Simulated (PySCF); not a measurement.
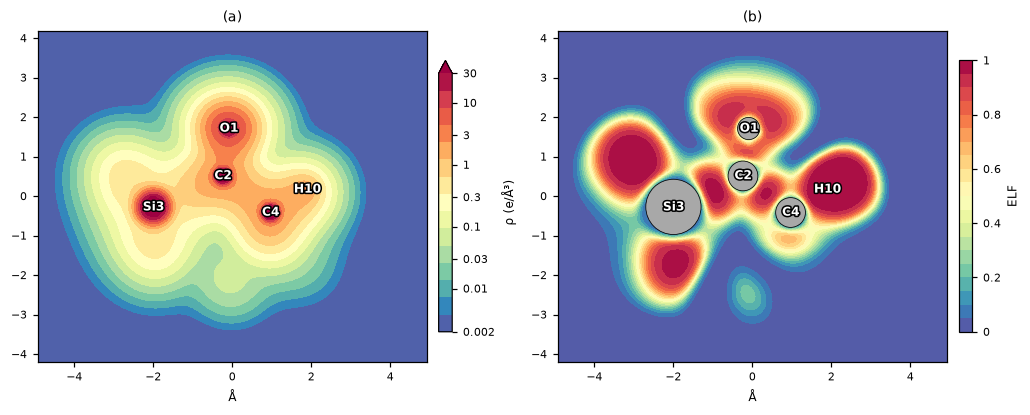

*C3H7FOSi. (a) total electron density; (b) electron localisation function on the plane of atoms Si3, C2 and C4. Grey discs cover the atomic cores in the ELF map.*

Geometry: GFN2-xTB.

These are results of PySCF 2.14.0, PBE0/def2-SVPD, SCF density, gas phase, not measurements.

The calculation's input:

```
{"job": {"kind": "uv", "xc": "PBE0", "basis": "def2-SVPD", "nstates": 8, "ntriplets": 3}, "charge": 0, "multiplicity": 1}
O      0.725898    -1.283531     1.699678
C      0.534362    -0.679519     0.669901
Si     1.774376     0.667991     0.068758
C     -0.703458    -0.951076    -0.169713
C     -1.582225     0.289343    -0.246926
F     -0.939740     1.291697    -0.934918
H      1.329915     1.938398     0.633983
H      3.076069     0.275458     0.600118
H      1.763168     0.676724    -1.391119
H     -1.281088    -1.768585     0.266587
H     -0.382989    -1.225585    -1.176771
H     -2.512783     0.085376    -0.786613
H     -1.805893     0.683797     0.749306
```

Launched as:

```sh
OMP_NUM_THREADS=1 python probes_run.py task.json out
```

Question: What do the fields say about this system?

Answer: The section cuts through O, C, Si and H sites. C–O (1.21 Å): ρ at the midpoint is about 3.3 e/Å³; the ELF peaks at about 0.85 between the atoms; a short, multiple covalent bond. C–C (1.52 Å): ρ is about 1.7 e/Å³ halfway; the ELF peaks at about 0.95 between the atoms; localised, covalent bonding. C–Si (1.93 Å): the density is about 0.92 e/Å³ at the midpoint; the ELF peaks at about 1 between the atoms: a shared electron pair. C–H (1.09 Å): ρ at the midpoint is about 1.9 e/Å³; the ELF climbs to about 1 towards the hydrogen, as it does in any bond to H: an ordinary covalent bond to hydrogen. The ELF also peaks beside O1, away from the bonds: lone-pair regions.

The TDDFT PBE0/def2-SVPD run behind this (13 atoms in its input) took 69 s of wall time on one thread of Intel Xeon at 2.5 GHz, with a peak memory of 0.73 GiB. The host was shared with other jobs.
